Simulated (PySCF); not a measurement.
## NMR shielding calculation, with input and output: C₄H₁₁N

- system: C₄H₁₁N, SMILES CC(C)(C)N
- method: GIAO PBE0/pcSseg-1 NMR shielding, non-relativistic, gas phase (PySCF 2.14.0)

The geometry comes from this level: PBE0-D3(BJ)/def2-SVP. Figures and captions count atoms from 1; the log counts them from 0 in places.

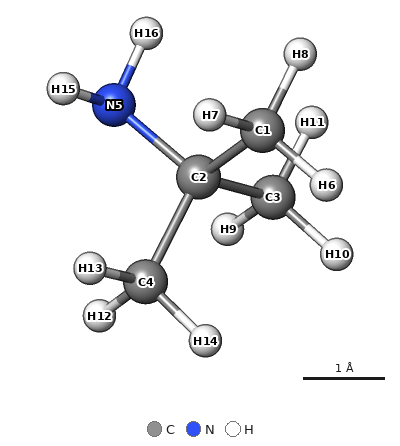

Fig. 1: The structure as given in the input (ball-and-stick view, seen at a tilt; atoms are numbered from 1 in the order of the input). Bond lengths as drawn: C–C 1.53 Å, C–H 1.10 Å, C–N 1.46 Å and H–N 1.02 Å.

The input
```
{"job": {"kind": "nmr", "xc": "PBE0", "basis": "pcSseg-1"}, "charge": 0, "multiplicity": 1}
C     -0.188822     0.494645    -1.349280
C     -0.096561    -0.044717     0.084120
C      0.783331    -1.293036     0.110692
C      0.493810     1.025308     1.000529
N     -1.402957    -0.415827     0.625239
H      0.799795     0.767583    -1.752434
H     -0.826734     1.392854    -1.386316
H     -0.628741    -0.260122    -2.021559
H      0.838840    -1.696613     1.132256
H      1.802741    -1.070680    -0.239430
H      0.368795    -2.078541    -0.542574
H      0.563204     0.647498     2.031048
H     -0.142095     1.925937     1.011348
H      1.496963     1.328744     0.664622
H     -2.024467     0.392248     0.606875
H     -1.837373    -1.115986     0.024654
```

The first line tells a small driver script what to run in PySCF; the rest is the geometry in Å.

The program's output
```
coarse grid: 12232 points
cycle   1  E = -213.4284050903  dE =  2.452e-01  |g| = 4.782e-01  |ddm| = 3.188e+00
cycle   2  E = -213.4117140681  dE =  1.669e-02  |g| = 5.578e-01  |ddm| = 9.054e-01
cycle   3  E = -213.4866406507  dE = -7.493e-02  |g| = 4.303e-02  |ddm| = 4.980e-01
cycle   4  E = -213.4869295478  dE = -2.889e-04  |g| = 2.184e-02  |ddm| = 4.981e-02
cycle   5  E = -213.4870339644  dE = -1.044e-04  |g| = 2.845e-03  |ddm| = 1.897e-02
cycle   6  E = -213.4870355481  dE = -1.584e-06  |g| = 8.753e-04  |ddm| = 3.237e-03
final grid: 114920 points
cycle   7  E = -213.5160585162  dE = -4.080e-05  |g| = 9.301e-03  |ddm| = 3.325e-02
cycle   8  E = -213.5160480725  dE =  1.044e-05  |g| = 1.139e-02  |ddm| = 1.866e-02
cycle   9  E = -213.5160807759  dE = -3.270e-05  |g| = 5.781e-04  |ddm| = 1.038e-02
cycle  10  E = -213.5160808381  dE = -6.215e-08  |g| = 2.316e-04  |ddm| = 6.934e-04
cycle  11  E = -213.5160808501  dE = -1.209e-08  |g| = 2.870e-05  |ddm| = 1.797e-04
cycle  12  E = -213.5160808503  dE = -1.395e-10  |g| = 1.462e-05  |ddm| = 3.820e-05
```

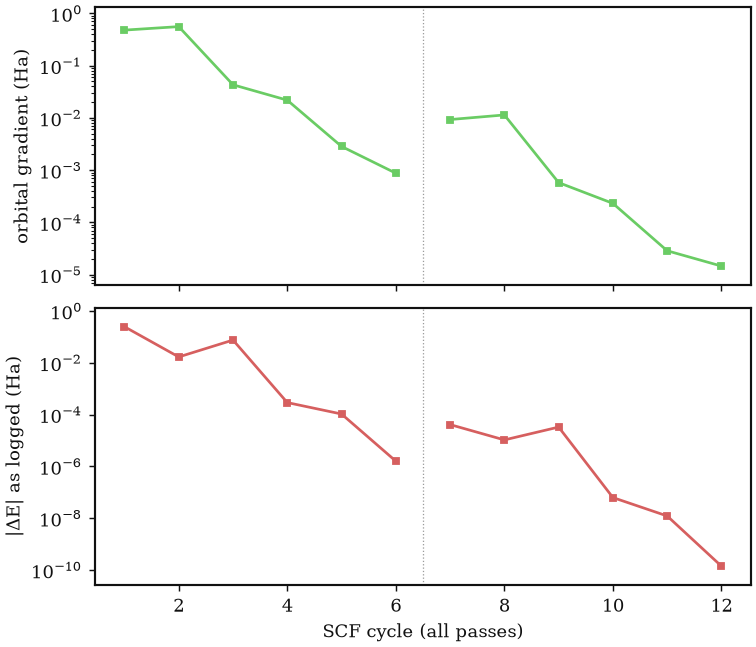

Fig. 2: Convergence of the self-consistent field: orbital gradient and size of the energy change against the SCF cycle. The dotted line marks the change from a coarse to the final integration grid. The first 6 cycles use a coarse grid, the final grid takes over at cycle 7, and the field converges after 12 cycles in all.

```
converged SCF energy = -213.5160808503

GIAO shielding tensors (ppm)
atom      isotropic    diamagn.    paramagn.     s11        s22        s33       span
  0 C      146.862     248.245    -101.383    127.493    129.795    183.299     55.806
  1 C      138.102     241.104    -103.002    125.503    133.930    154.874     29.371
  2 C      152.096     247.091     -94.995    134.838    137.016    184.433     49.595
  3 C      152.080     247.084     -95.004    135.192    136.695    184.352     49.160
  4 N      191.264     315.645    -124.382    155.110    184.425    234.257     79.146
  5 H       29.947      30.827      -0.880     26.342     27.371     36.128      9.786
  6 H       30.295      31.147      -0.852     27.283     28.125     35.477      8.195
  7 H       30.304      31.152      -0.848     27.309     28.110     35.493      8.185
  8 H       29.971      29.950       0.020     26.519     27.677     35.715      9.195
  9 H       30.295      30.512      -0.217     26.825     27.963     36.098      9.273
 10 H       30.331      30.730      -0.398     26.962     28.166     35.865      8.903
 11 H       29.968      29.949       0.019     26.490     27.703     35.712      9.221
 12 H       30.340      30.733      -0.393     26.977     28.166     35.878      8.901
 13 H       30.301      30.519      -0.218     26.836     27.967     36.101      9.265
 14 H       31.021      32.817      -1.796     25.056     28.650     39.358     14.302
 15 H       31.021      32.812      -1.791     25.055     28.650     39.359     14.304
```

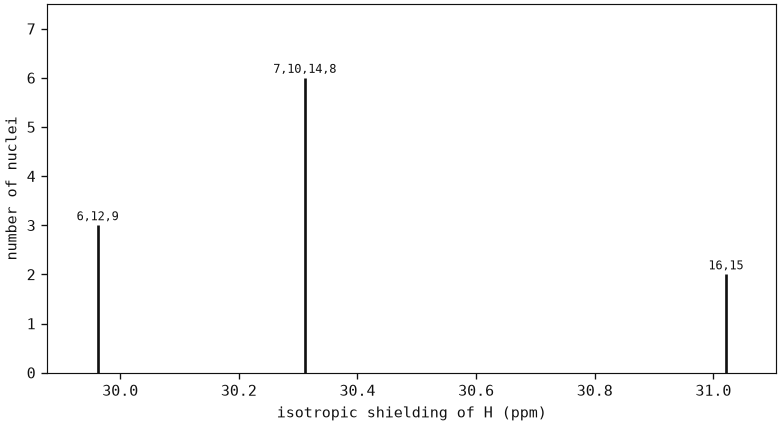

Fig. 3: Isotropic shieldings of the hydrogen nuclei in this fixed geometry, labelled by atom number; shielding grows to the right, so chemical shift grows to the left. The least shielded is H6 (29.9 ppm), the most shielded H15 (31.0 ppm).

Key numbers

| quantity | value |
| --- | --- |
| outcome | converged |
| total energy | −213.516081 hartree |
| HOMO | −6.79 eV |
| LUMO | 1.16 eV |
| dipole moment | 1.26 D |
| isotropic shielding, C | 138.1 to 152.1 ppm |
| isotropic shielding, N | 191.3 ppm |
| isotropic shielding, H | 29.9 to 31.0 ppm |
| hardware | 1 CPU thread, shared host |
| wall time | 9.6 s |
| peak memory | 0.83 GiB |
